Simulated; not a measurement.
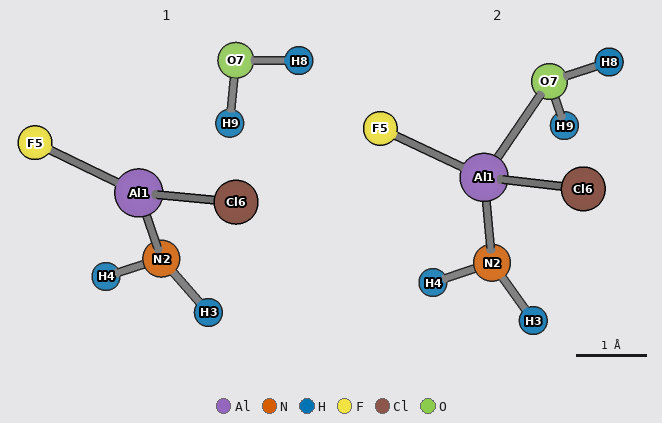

Two geometries of AlNH₄OClF, drawn at one scale. One is the start of a relaxation, the other its converged end. The picture is a ball-and-stick view, seen from a free direction.

These are results of RKS PBE/def2-mTZVP, not measurements. Settings: no spin polarisation; force threshold 0.03 eV/Å; at most 50 steps.

**Which one is relaxed?**

Structure 2 is the relaxed one. The run was meant to prepare an end point of a later path (reaction) calculation, from a guessed geometry; whether the relaxed structure still is that end point isn't judged here. Over 12 accepted moves (13 points after the start) the energy falls by 16.9 kcal/mol. The largest force component goes from 1.5 to 0.0061 eV/Å. The line search rejected the trial step at point 9 of the run, counted from 0. The largest move after the best rigid fit is that of O7, 0.55 Å. By element the largest moves are O 0.55 Å, H 0.50 Å, Al 0.44 Å, Cl 0.42 Å, F 0.36 Å, N 0.10 Å. Near-neighbour distances that change, for instance: Al1–O7 2.962 → 1.990 Å, Al1–H9 2.762 → 2.289 Å, Al1–N2 1.874 → 1.819 Å, Al1–Cl6 2.104 → 2.144 Å. New bonds form, among them: Al1–O7 (2.96 → 1.99 Å). Bond angles that change, for instance: H8–O7–H9 103.8° → 107.0°, F5–Al1–Cl6 120.8° → 117.7°, N2–Al1–Cl6 119.3° → 117.3°. Cost: 22 s on 4 threads of Arm Neoverse V2, on a shared host, peak memory 0.19 GiB.

Limits of the set-up: the start holds two separate molecules, 2.3 Å apart at their closest, whose relative position is a soft coordinate and is computed without a dispersion correction.
